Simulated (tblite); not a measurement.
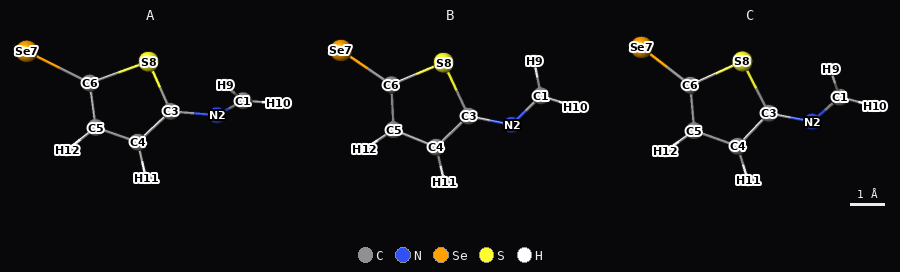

3 geometries from one relaxation of C$_{5}$H$_{4}$NSSe (charge −1), in shuffled order. A ball-and-stick model, seen face on.

The calculation used GFN2-xTB geometry optimisation, gas phase (tblite). 

Order the frames from highest to lowest energy.

Answer. A, C, B. They are steps 0, 17, 55, at +180.4 kJ/mol, +20.0 kJ/mol relative to the last. The largest move after the best rigid fit is that of H9, 1.12 Å. By element the largest moves are H 1.12 Å, N 0.68 Å, S 0.59 Å, Se 0.44 Å, C 0.41 Å. Among the contacts that change: Se7–S8 3.695 → 3.136 Å, C6–Se7 2.133 → 1.836 Å, C6–S8 1.890 → 1.739 Å, C3–S8 1.644 → 1.785 Å. Bond angles that change, for instance: N2–C1–H9 113.0° → 124.0°, Se7–C6–S8 133.3° → 122.6°, C5–C6–S8 102.6° → 111.0°. Groups turn about N2–C3 by about 65°. Over 55 geometry steps the energy falls by 180.4 kJ/mol.

Timing: the GFN2-xTB geometry optimisation behind this (12 atoms in its input) took 0.38 s (wall time) on one thread of Arm Neoverse V1, with a peak memory of 0.18 GiB. The host was shared, so the time is rough.
